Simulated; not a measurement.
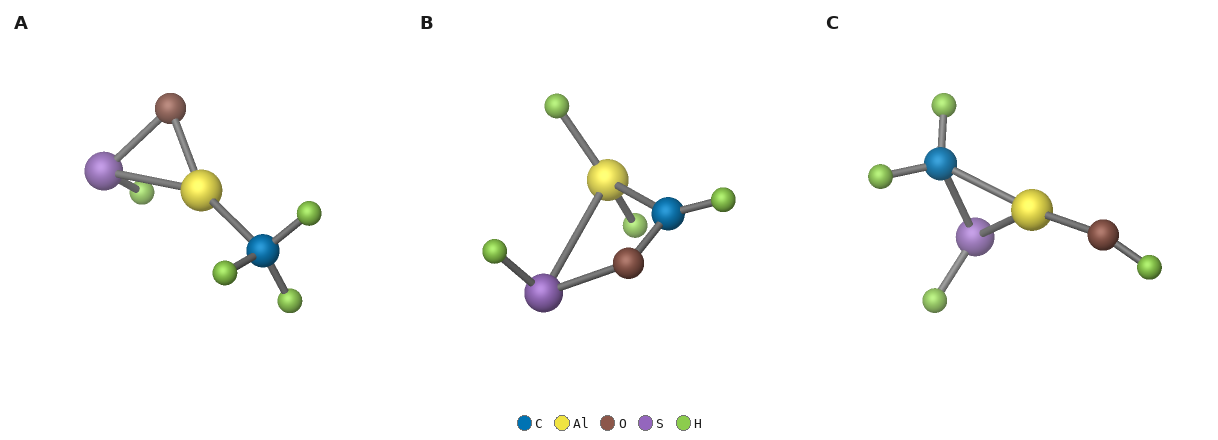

3 stationary structures of one formula. Charge +1, singlet. Geometries: PBE0-D4/def2-TZVP. Electronic energies: PBE0-D4/def2-TZVPP, without zero-point energy. No frequency run is at hand to confirm each as a minimum. Each is one conformer, not always the lowest.

Question: Which structure is the most stable?

Answer: C is lowest (C1); A lies 85.2 kJ/mol above it (C1), B lies 404.5 kJ/mol above it (C1).

Cost: 3 timed runs behind this (PBE0-D4/def2-TZVPP; inputs of 8 atoms) took 3.6 to 4.8 s of wall time each, on 2 threads of Arm Neoverse V1. The hosts were shared, and the program was a development build.
